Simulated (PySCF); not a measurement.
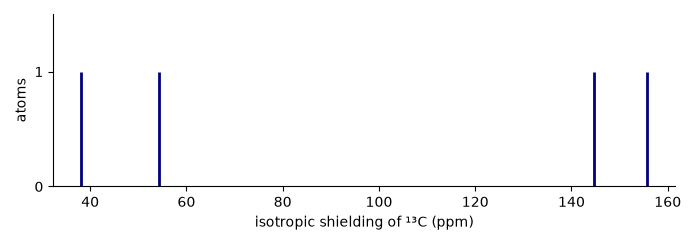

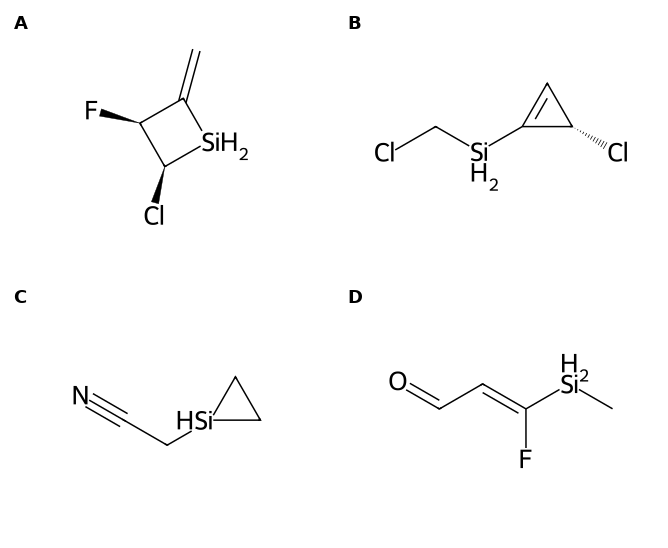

The sticks are computed shieldings of one of the molecules, for one fixed geometry (GFN2-xTB) with near-equal lines merged to their mean. Low shielding means a high chemical shift. Method: GIAO PBE0/pcSseg-1 NMR shielding, non-relativistic, gas phase (PySCF 2.14.0).

Match the spectrum to a structure.

B, `ClC[SiH2]C1=C[C@@H]1Cl`. Its 4 C atoms give lines at 38.2, 54.3, 144.8, 155.7 ppm.

The geometry is semi-empirical. Around Si such bond lengths and angles can be off by a tenth of an ångström or more and by several degrees, and values that hang on the shape move with them.

Cost: 4 timed runs behind this (PBE0/pcSseg-1 NMR shielding; inputs of 13 to 14 atoms) needed 34 to 43 s of wall time each, on one thread of Arm Neoverse N1. The hosts were shared with other jobs, which can slow a run.
